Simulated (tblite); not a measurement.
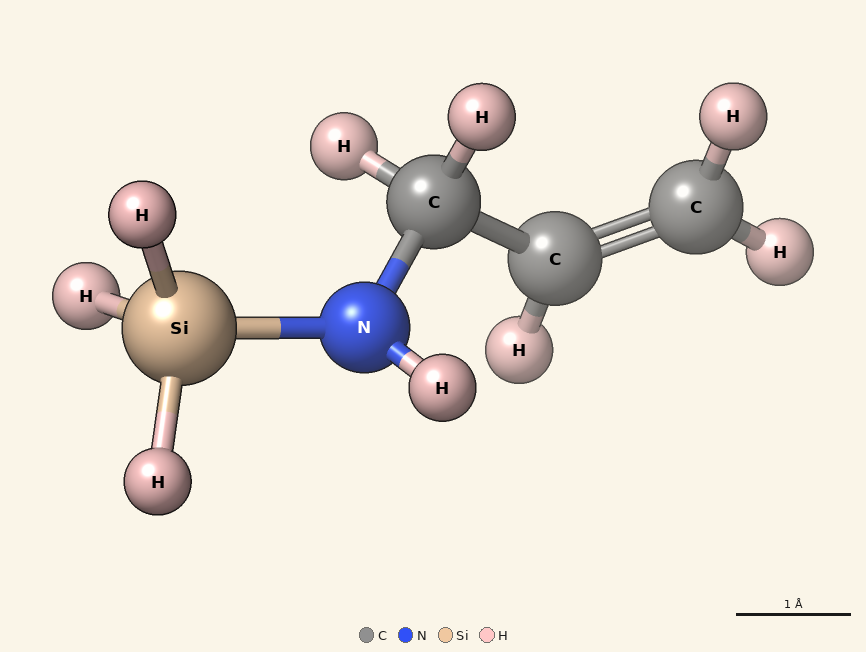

Depth is shown by fading: the farther an atom, the more it takes the colour of the background. Computed geometry: GFN2-xTB optimisation. A GFN2-xTB frequency run at this geometry shows a minimum. Masses are those of the most abundant isotopes; constants are for the rigid equilibrium geometry.

Question: Classify the rotor and give the rotational constants (GHz).

Answer: An asymmetric top (C1): A = 20.0, B = 1.46, C = 1.44 GHz. Ray's parameter κ is −1.00, close to the prolate limit.

Run time: the GFN2-xTB harmonic vibrations run behind this (14 atoms in its input) took 0.52 s (wall time) on one thread of Arm Neoverse N1, with a peak memory of 0.18 GiB. The host was shared with other jobs.
